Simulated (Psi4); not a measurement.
**Excited-state calculation of P2**

System: P2 (diphosphorus), SMILES P#P.
Method: TDA (CAM-B3LYP)/def2-SVP, RKS (Psi4 1.11).

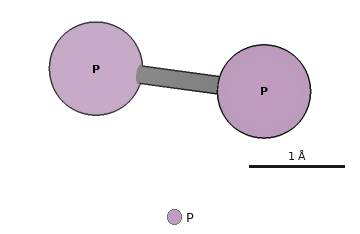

**Figure 1.** The input geometry (ball-and-stick view, seen at a tilt). Bond lengths as drawn: P–P 1.89 Å.

Results in brief:

- outcome: converged
- total energy: −682.481536 hartree
- basis functions: 36
- HOMO: −9.14 eV
- LUMO: −1.22 eV
- dipole moment: 0.00 D
- lowest excitation: 3.47 eV
- hardware: 1 thread of Intel Xeon @ 2.90GHz (Ice Lake), 16 GiB of memory available, shared host
- wall time: 9.6 s
- peak memory: 0.48 GiB

Input (input.in):
```python
memory 1.6 GB

molecule geom {
  P      0.00000000     0.00000000     0.00000000
  P      0.00000000     0.00000000     3.57800744
  units bohr
  symmetry c1
}

set globals {
  basis def2-SVP
  reference rks
  puream true
  scf_type pk
  dft_radial_points 150
  dft_spherical_points 974
  save_jk true
}

from psi4.driver.procrouting.response.scf_response import tdscf_excitations
energy_value, wavefunction = energy("cam-b3lyp", return_wfn=True)
states = tdscf_excitations(wavefunction, states=4, tda=True)
print_variables()
```

Launch command:
```bash
psi4 -i input.in -o input.out -n 1
```

The program's output:
```
Psi4 1.11 release

   => Loading Basis Set <=

    Name: DEF2-SVP
    Role: ORBITAL
    Keyword: BASIS

         ---------------------------------------------------------
                                   SCF
                              RKS Reference
                        1 Threads,   1525 MiB Core
         ---------------------------------------------------------

  ==> Geometry <==

    Molecular point group: c1
    Full point group: D_inf_h

    Geometry (in Bohr), charge = 0, multiplicity = 1:

       Center              X                  Y                   Z               Mass
    ------------   -----------------  -----------------  -----------------  -----------------
         P            0.000000000000     0.000000000000    -1.789003720000    30.973761998420
         P            0.000000000000     0.000000000000     1.789003720000    30.973761998420

  Running in c1 symmetry.

  Rotational constants: A = ************  B =      0.30363  C =      0.30363 [cm^-1]
  Rotational constants: A = ************  B =   9102.66362  C =   9102.66362 [MHz]
  Nuclear repulsion =   62.884162141373302

  Charge       = 0
  Multiplicity = 1
  Electrons    = 30
  Nalpha       = 15
  Nbeta        = 15

  ==> Algorithm <==

  SCF Algorithm Type is PK.
  DIIS enabled.
  MOM disabled.
  Fractional occupation disabled.
  Guess Type is SAD.
  Energy threshold   = 1.00e-06
  Density threshold  = 1.00e-06
  Integral threshold = 1.00e-12

  ==> Primary Basis <==

  Basis Set: DEF2-SVP
    Blend: DEF2-SVP
    Number of shells: 16
    Number of basis functions: 36
    Number of Cartesian functions: 38
    Spherical Harmonics?: true
    Max angular momentum: 2

  ==> DFT Potential <==

   => LibXC <=

    Version 7.1.2

   => Composite Functional: CAM-B3LYP <=

    CAM-B3LYP Hyb-GGA Exchange-Correlation Functional

    Deriv               =              1
    GGA                 =           TRUE
    Meta                =          FALSE

    Exchange Hybrid     =           TRUE
    MP2 Hybrid          =          FALSE

   => Exchange Functionals <=

    0.3500         Becke 88 [omega = 0.3300]
    0.4600   Short-range recipe for B88 functional - erf [omega = 0.3300]

   => Exact (HF) Exchange <=

    0.4600            HF,LR [omega = 0.3300]
    0.1900               HF

   => Correlation Functionals <=

    0.1900   Vosko, Wilk & Nusair (VWN5)
    0.8100   Lee, Yang & Parr

   => LibXC Density Thresholds  <==

    XC_HYB_GGA_XC_CAM_B3LYP:  1.00E-14

   => Molecular Quadrature <=

    Radial Scheme          =       TREUTLER
    Pruning Scheme         =           NONE
    Nuclear Scheme         =       TREUTLER

    Blocking Scheme        =         OCTREE
    BS radius alpha        =              1
    Pruning alpha          =              1
    Radial Points          =            150
    Spherical Points       =            974
    Total Points           =         262818
    Total Blocks           =           2064
    Max Points             =            256
    Max Functions          =             35
    Weights Tolerance      =       1.00E-15

  ==> Integral Setup <==

  Using in-core PK algorithm.
   Calculation information:
      Number of atoms:                   2
      Number of AO shells:              16
      Number of primitives:             36
      Number of atomic orbitals:        38
      Number of basis functions:        36

      Integral cutoff                 1.00e-12
      Number of threads:                 1

  Performing in-core PK
  Using 666333 doubles for integral storage.
  We computed 9116 shell quartets total.
  Whereas there are 9316 unique shell quartets.

  Computing range-separated integrals for PK
  We computed 9116 wK shell quartets total.
  Whereas there are 9316 wK unique shell quartets.

  ==> DiskJK: Disk-Based J/K Matrices <==

    J tasked:                  Yes
    K tasked:                  Yes
    wK tasked:                 Yes
    Omega:               3.300E-01
    Memory [MiB]:              900
    Schwarz Cutoff:          1E-12

  Cached 100.0% of DFT collocation blocks in 0.238 [GiB].

  Minimum eigenvalue in the overlap matrix is 1.5597343129E-02.
  Reciprocal condition number of the overlap matrix is 4.7109014181E-03.
    Using symmetric orthogonalization.

  ==> Pre-Iterations <==

  SCF Guess: Superposition of Atomic Densities via on-the-fly atomic UHF (no occupation information).

   -------------------------
    Irrep   Nso     Nmo
   -------------------------
     A         36      36
   -------------------------
    Total      36      36
   -------------------------

  ==> Iterations <==

                        Total Energy        Delta E     RMS |[F,P]|

   @RKS iter SAD:  -682.03589673893930   -6.82036e+02   0.00000e+00
   @RKS iter   1:  -682.46574587692055   -4.29849e-01   4.51626e-03 ADIIS/DIIS
   @RKS iter   2:  -682.47834066051382   -1.25948e-02   1.96433e-03 ADIIS/DIIS
   @RKS iter   3:  -682.48150708475271   -3.16642e-03   1.80550e-04 ADIIS/DIIS
   @RKS iter   4:  -682.48153573825925   -2.86535e-05   1.58872e-05 DIIS
   @RKS iter   5:  -682.48153624208544   -5.03826e-07   1.67224e-06 DIIS
   @RKS iter   6:  -682.48153624880820   -6.72276e-09   1.85582e-07 DIIS
  Energy and wave function converged.

  ==> Post-Iterations <==

   Electrons on quadrature grid:
      Ntotal   =   29.9999999800 ; deviation = -2.004e-08

    Orbital Energies [Eh]
    ---------------------

    Doubly Occupied:

       1A    -77.140737     2A    -77.140534     3A     -6.643746
       4A     -6.643335     5A     -4.809457     6A     -4.809457
       7A     -4.809278     8A     -4.809278     9A     -4.806809
      10A     -4.804667    11A     -0.760972    12A     -0.524764
      13A     -0.349722    14A     -0.335846    15A     -0.335846

    Virtual:

      16A     -0.044731    17A     -0.044731    18A      0.154665
      19A      0.243519    20A      0.362961    21A      0.435198
      22A      0.462604    23A      0.462604    24A      0.563818
      25A      0.563818    26A      0.611115    27A      0.611115
      28A      0.646789    29A      0.646789    30A      0.688940
      31A      0.688940    32A      0.739899    33A      0.893949
      34A      0.935540    35A      0.935540    36A      1.299177

    Final Occupation by Irrep:
              A
    DOCC [    15 ]
    NA   [    15 ]
    NB   [    15 ]

  @RKS Final Energy:  -682.48153624880820

   => Energetics <=

    Nuclear Repulsion Energy =             62.8841621413733023
    One-Electron Energy =               -1068.7380827472873079
    Two-Electron Energy =                 358.8236224953465694
    DFT Exchange-Correlation Energy =     -35.4512381382408108
    Empirical Dispersion Energy =           0.0000000000000000
    VV10 Nonlocal Energy =                  0.0000000000000000
    Total Energy =                       -682.4815362488081973

Computation Completed

Properties will be evaluated at   0.000000,   0.000000,   0.000000 [a0]

Properties computed using the SCF density matrix

 Multipole Moments:

 ------------------------------------------------------------------------------------
     Multipole            Electronic (a.u.)      Nuclear  (a.u.)        Total (a.u.)
 ------------------------------------------------------------------------------------

 L = 1.  Multiply by 2.5417464519 to convert [e a0] to [Debye]
 Dipole X            :         -0.0000000            0.0000000           -0.0000000
 Dipole Y            :          0.0000000            0.0000000            0.0000000
 Dipole Z            :          0.0000000            0.0000000            0.0000000
 Magnitude           :                                                    0.0000000

 ------------------------------------------------------------------------------------

	total time  =          4 seconds =       0.07 minutes

******************************************************************************************
**********                               WARNING                                **********
**********       The names of excited state variables changed between 1.5       **********
**********     and 1.6. For a quick solution, remove the symmetry specifier     **********
**********   from the variable name. For full details, see 'Notes on Psivars'   **********
**********                        in the documentation.                         **********
******************************************************************************************

         ---------------------------------------------------------
                         TDSCF excitation energies
         ---------------------------------------------------------

  ==> Options <==

     Residual threshold  : 1.0000e-04
     Initial guess       : denominators
     Reference           : RHF
     Solver type         : TDA (Davidson)

  ==> Requested Excitations <==

      4 singlet states with A symmetry

  ==> Seeking the lowest 4 singlet states with A symmetry

                         Generalized Davidson Solver

  ==> Options <==

    Max number of iterations        = 60
    Eigenvector tolerance           = 1.0000e-04
    Max number of expansion vectors = 800

  => Iterations <=
                           Max[D[value]]     Max[|R|]   # vectors
  DavidsonSolver iter   1:   1.70265e-01  6.31838e-02     16
  DavidsonSolver iter   2:   5.57215e-03  9.02460e-03     20
  DavidsonSolver iter   3:   8.13807e-05  9.52599e-04     24
  DavidsonSolver iter   4:   3.17602e-07  9.90208e-05     25      Converged

******************************************************************************************
**********                               WARNING                                **********
**********  Length-gauge rotatory strengths are **NOT** gauge-origin invariant  **********
******************************************************************************************

                                    Excitation Energy         Total Energy        Oscillator Strength             Rotatory Strength
     #   Sym: GS->ES (Trans)        au              eV              au          au (length)    au (velocity)    au (length)    au (velocity)
    ---- -------------------- --------------- --------------- --------------- --------------- --------------- --------------- ---------------
     1        A->A (1 A)       0.12770         3.47486        -682.35384       0.0000          0.0000          0.0000          0.0000
     2        A->A (1 A)       0.14245         3.87627        -682.33909       0.0000          0.0000         -0.0000          0.0000
     3        A->A (1 A)       0.14245         3.87627        -682.33909       0.0000          0.0000          0.0000          0.0000
     4        A->A (1 A)       0.16461         4.47931        -682.31692       0.0000          0.0000         -0.0000         -0.0000

Contributing excitations
Only contributions with abs(coeff) > 1.00e-01 will be printed:

Excited State    1 (1 A):   0.12770 au   356.80 nm f = 0.0000
  Sums of squares: Xssq =  1.000000e+00
     14a  ->  17a     0.706510 (49.916%)
     15a  ->  16a    -0.706510 (49.916%)

Excited State    2 (1 A):   0.14245 au   319.85 nm f = 0.0000
  Sums of squares: Xssq =  1.000000e+00
     14a  ->  16a     0.251551 ( 6.328%)
     14a  ->  17a    -0.660495 (43.625%)
     15a  ->  16a    -0.660495 (43.625%)
     15a  ->  17a    -0.251551 ( 6.328%)

Excited State    3 (1 A):   0.14245 au   319.85 nm f = 0.0000
  Sums of squares: Xssq =  1.000000e+00
     14a  ->  16a    -0.660495 (43.625%)
     14a  ->  17a    -0.251551 ( 6.328%)
     15a  ->  16a    -0.251551 ( 6.328%)
     15a  ->  17a     0.660495 (43.625%)

Excited State    4 (1 A):   0.16461 au   276.79 nm f = 0.0000
  Sums of squares: Xssq =  1.000000e+00
     13a  ->  17a    -0.994055 (98.815%)

******************************************************************************************
**********                               WARNING                                **********
**********       The names of excited state variables changed between 1.5       **********
**********     and 1.6. For a quick solution, remove the symmetry specifier     **********
**********   from the variable name. For full details, see 'Notes on Psivars'   **********
**********                        in the documentation.                         **********
******************************************************************************************

  Variable Map:
  ----------------------------------------------------------------------------
  "CURRENT ENERGY"              =>    -682.481536248808
  "CURRENT REFERENCE ENERGY"    =>    -682.481536248808
  "DD SOLVATION ENERGY"         =>       0.000000000000
  "DFT FUNCTIONAL TOTAL ENERGY" =>    -682.481536248808
  "DFT TOTAL ENERGY"            =>    -682.481536248808
  "DFT VV10 ENERGY"             =>       0.000000000000
  "DFT XC ENERGY"               =>     -35.451238138241
  "GRID ELECTRONS ALPHA"        =>      14.999999989982
  "GRID ELECTRONS BETA"         =>      14.999999989982
  "GRID ELECTRONS TOTAL"        =>      29.999999979965
  "NUCLEAR REPULSION ENERGY"    =>      62.884162141373
  "ONE-ELECTRON ENERGY"         =>   -1068.738082747287
  "PCM POLARIZATION ENERGY"     =>       0.000000000000
  "PE ENERGY"                   =>       0.000000000000
  "SCF ITERATION ENERGY"        =>    -682.481536248808
  "SCF ITERATIONS"              =>       6.000000000000
  "SCF TOTAL ENERGY"            =>    -682.481536248808
  "TWO-ELECTRON ENERGY"         =>     358.823622495347
  "XC GRID RADIAL POINTS"       =>     150.000000000000
  "XC GRID SPHERICAL POINTS"    =>     974.000000000000
  "XC GRID TOTAL POINTS"        =>  262818.000000000000

  Array Variable Map:
  ----------------------------------------------------------------------------
  "CURRENT DIPOLE"              =>      -0.000000000000 ... 0.000000000002 1 by 3
  "SCF DIPOLE"                  =>      -0.000000000000 ... 0.000000000002 1 by 3
  "SCF TOTAL ENERGIES"          =>    -682.035896738939 ... -682.481536248808 1 by 7

    Psi4 run time: 0:00:08.56
```

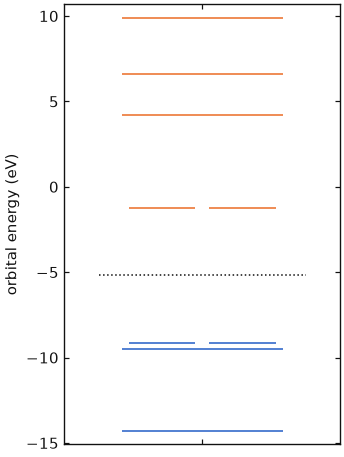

**Figure 2.** Orbital energies near the frontier; the dotted line parts filled from empty levels, and levels within 0.02 eV of each other stand side by side. Highest filled −9.14 eV, lowest empty −1.22 eV, 7.92 eV apart.
